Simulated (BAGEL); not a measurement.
# CH3ClF2Si (SMILES C[Si](F)(F)Cl) at RI-MP2/def2-SVP (density fitting with qzvpp-jkfit)

What is the energy change on altering one bond length of CH3ClF2Si at RI-MP2/def2-SVP (density fitting with qzvpp-jkfit)? 

The calculation is run with BAGEL 1.2.2.

5 further runs of the same task are left out: 3 that didn't finish, 2 set aside as unsound or not needed.

### Step 1. Starting point

CH3ClF2Si: 8 atoms, total charge 0, spin state singlet. SMILES: `C[Si](F)(F)Cl`. The shape is that of a PBE0-D4/def2-TZVP optimisation.

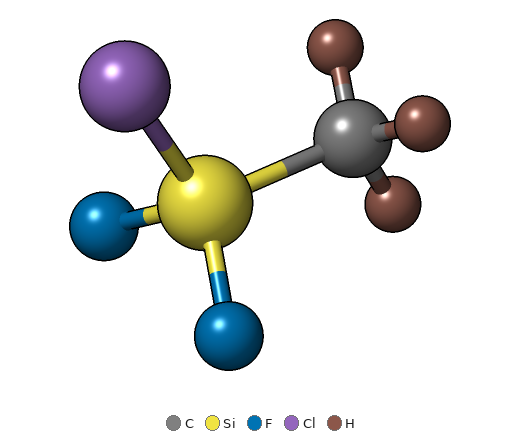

The structure, seen from a chosen angle (carbon grey, silicon yellow, fluorine blue, chlorine purple, hydrogen brown).

### Step 2. The energy at RI-MP2/def2-SVP (density fitting with qzvpp-jkfit)

Contents of input.json:

```json
{ "bagel" : [

{
  "title" : "molecule",
  "basis" : "svp",
  "df_basis" : "qzvpp-jkfit",
  "angstrom" : true,
  "geometry" : [
    { "atom" : "C", "xyz" : [   -0.808500,   -0.299000,    0.512200 ] },
    { "atom" : "Si", "xyz" : [    0.690600,    0.151400,   -0.439200 ] },
    { "atom" : "F", "xyz" : [    1.987000,   -0.472300,    0.219100 ] },
    { "atom" : "F", "xyz" : [    0.616200,   -0.415600,   -1.914200 ] },
    { "atom" : "Cl", "xyz" : [    0.963100,    2.158500,   -0.560900 ] },
    { "atom" : "H", "xyz" : [   -0.917100,   -1.385400,    0.549800 ] },
    { "atom" : "H", "xyz" : [   -0.740200,    0.080400,    1.533400 ] },
    { "atom" : "H", "xyz" : [   -1.698800,    0.124800,    0.044100 ] }
  ]
},
{ "title" : "hf" },
{ "title" : "mp2", "ncore" : 13 }

]}
```

Run with:

```sh
BAGEL_NUM_THREADS=1 BAGEL input.json > input.out
```

Standard output:

```text
* using 1 threads per process

  ===============================================================
  ===============================================================

  *** Geometry ***

  { "atom" : "C", "xyz" : [     -1.527844,     -0.565028,      0.967918 ] },
  { "atom" : "Si", "xyz" : [      1.305045,      0.286105,     -0.829968 ] },
  { "atom" : "F", "xyz" : [      3.754886,     -0.892518,      0.414039 ] },
  { "atom" : "F", "xyz" : [      1.164449,     -0.785370,     -3.617314 ] },
  { "atom" : "Cl", "xyz" : [      1.819995,      4.078974,     -1.059947 ] },
  { "atom" : "H", "xyz" : [     -1.733068,     -2.618027,      1.038971 ] },
  { "atom" : "H", "xyz" : [     -1.398775,      0.151934,      2.897706 ] },
  { "atom" : "H", "xyz" : [     -3.210267,      0.235838,      0.083337 ] },

  Number of auxiliary basis functions:      539

  Since a DF basis is specified, we compute 2- and 3-index integrals:
    o Being stored without compression. Storage requirement is 0.037 GB

  Number of basis functions:       93
  Number of electrons      :       58

    * METHOD: MOLECULE                             0.43

  *** RHF ***

  === Nuclear Repulsion ===
   314.8409167045

      * DIIS with orbital gradients will be used.

  === RHF iteration (svp) ===
      0       -986.46108435          0.01850308           0.14
      1       -986.62574797          0.01084016           0.15
      2       -986.69667318          0.00116684           0.14
      3       -986.69771965          0.00040911           0.12
      4       -986.69783619          0.00004492           0.12
      5       -986.69783849          0.00000932           0.12
      6       -986.69783861          0.00000282           0.13
      7       -986.69783861          0.00000066           0.12
      8       -986.69783862          0.00000021           0.12
      9       -986.69783862          0.00000006           0.12
     10       -986.69783862          0.00000002           0.14
     11       -986.69783862          0.00000001           0.13
    * SCF iteration converged.

    * Permanent dipole moment:
           (    0.811830,     0.134402,    -0.517821) a.u.

    * METHOD: HF                                   1.87

  *** RHF ***

  === Nuclear Repulsion ===
   314.8409167045

      * DIIS with orbital gradients will be used.

  === RHF iteration (svp) ===
      0       -986.69783862          0.00000000           0.12
    * SCF iteration converged.

    * Permanent dipole moment:
           (    0.811830,     0.134401,    -0.517821) a.u.

  === DF-MP2 calculation ===

    * freezing 13 orbitals
    * 3-index integral transformation done
    * assembly done

      MP2 correlation energy:   -0.7352901556      0.07

      MP2 total energy:       -987.4331287709

    * METHOD: MP2                                  0.34

  ===============================================================
```

Run time: 2.9 s. Hardware: 1 thread of Intel Xeon Platinum 8259CL at 2.50GHz (Skylake/Cascade Lake), shared host; peak memory 0.15 GiB.

### Step 3. The distorted shape at the same level

Contents of input.json:

```json
{ "bagel" : [

{
  "title" : "molecule",
  "basis" : "svp",
  "df_basis" : "qzvpp-jkfit",
  "angstrom" : true,
  "geometry" : [
    { "atom" : "C", "xyz" : [   -0.828990,   -0.412819,    0.205841 ] },
    { "atom" : "Si", "xyz" : [    0.670110,    0.037581,   -0.745559 ] },
    { "atom" : "F", "xyz" : [    1.966510,   -0.586119,   -0.087259 ] },
    { "atom" : "F", "xyz" : [    0.595710,   -0.529419,   -2.220559 ] },
    { "atom" : "Cl", "xyz" : [    0.942610,    2.044681,   -0.867259 ] },
    { "atom" : "H", "xyz" : [   -0.937590,   -1.499219,    0.243441 ] },
    { "atom" : "H", "xyz" : [   -0.740200,    0.080400,    1.533400 ] },
    { "atom" : "H", "xyz" : [   -1.719290,    0.010981,   -0.262259 ] }
  ]
},
{ "title" : "hf" },
{ "title" : "mp2", "ncore" : 13 }

]}
```

Run with:

```sh
BAGEL_NUM_THREADS=1 BAGEL input.json > input.out
```

Standard output:

```text
* using 1 threads per process

  ===============================================================
  ===============================================================

  *** Geometry ***

  { "atom" : "C", "xyz" : [     -1.566564,     -0.780115,      0.388983 ] },
  { "atom" : "Si", "xyz" : [      1.266324,      0.071018,     -1.408902 ] },
  { "atom" : "F", "xyz" : [      3.716165,     -1.107604,     -0.164896 ] },
  { "atom" : "F", "xyz" : [      1.125729,     -1.000457,     -4.196248 ] },
  { "atom" : "Cl", "xyz" : [      1.781275,      3.863887,     -1.638882 ] },
  { "atom" : "H", "xyz" : [     -1.771788,     -2.833113,      0.460037 ] },
  { "atom" : "H", "xyz" : [     -1.398775,      0.151934,      2.897706 ] },
  { "atom" : "H", "xyz" : [     -3.248987,      0.020751,     -0.495598 ] },

  Number of auxiliary basis functions:      539

  Since a DF basis is specified, we compute 2- and 3-index integrals:
    o Being stored without compression. Storage requirement is 0.037 GB

  Number of basis functions:       93
  Number of electrons      :       58

    * METHOD: MOLECULE                             0.56

  *** RHF ***

  === Nuclear Repulsion ===
   313.5599790674

      * DIIS with orbital gradients will be used.

  === RHF iteration (svp) ===
      0       -986.42138830          0.01816351           0.20
      1       -986.58385142          0.01081685           0.18
      2       -986.65515554          0.00114887           0.19
      3       -986.65628683          0.00040332           0.17
      4       -986.65641200          0.00005675           0.12
      5       -986.65641618          0.00001497           0.12
      6       -986.65641652          0.00000568           0.20
      7       -986.65641657          0.00000116           0.19
      8       -986.65641657          0.00000032           0.12
      9       -986.65641657          0.00000012           0.12
     10       -986.65641657          0.00000004           0.12
     11       -986.65641657          0.00000001           0.12
     12       -986.65641657          0.00000000           0.12
    * SCF iteration converged.

    * Permanent dipole moment:
           (    0.814715,     0.156542,    -0.452419) a.u.

    * METHOD: HF                                   2.36

  *** RHF ***

  === Nuclear Repulsion ===
   313.5599790674

      * DIIS with orbital gradients will be used.

  === RHF iteration (svp) ===
      0       -986.65641657          0.00000000           0.12
    * SCF iteration converged.

    * Permanent dipole moment:
           (    0.814715,     0.156542,    -0.452419) a.u.

  === DF-MP2 calculation ===

    * freezing 13 orbitals
    * 3-index integral transformation done
    * assembly done

      MP2 correlation energy:   -0.7383490182      0.07

      MP2 total energy:       -987.3947655883

    * METHOD: MP2                                  0.34

  ===============================================================
```

It took 3.6 s on 1 thread of Intel Xeon Platinum 8259CL at 2.50GHz (Skylake/Cascade Lake), shared host; peak memory 0.15 GiB.

### Step 4. What came out

At RI-MP2/def2-SVP (density fitting with qzvpp-jkfit), 13 core orbitals frozen:

```
                                                         quantity          value
                                        first shape: total energy  -987.43313 Eh
        first shape: correlation energy (13 core orbitals frozen)     -735.3 mEh
                                    distorted shape: total energy  -987.39477 Eh
    distorted shape: correlation energy (13 core orbitals frozen)     -738.3 mEh
energy change with the C1–H7 bond stretched from 1.092 to 1.419 Å       1.044 eV
```

**Reading.** With the C1–H7 bond stretched from 1.092 to 1.419 Å the energy rises by 1.04 eV (101 kJ/mol). The first shape isn't relaxed at this level, so the change isn't measured from a minimum.
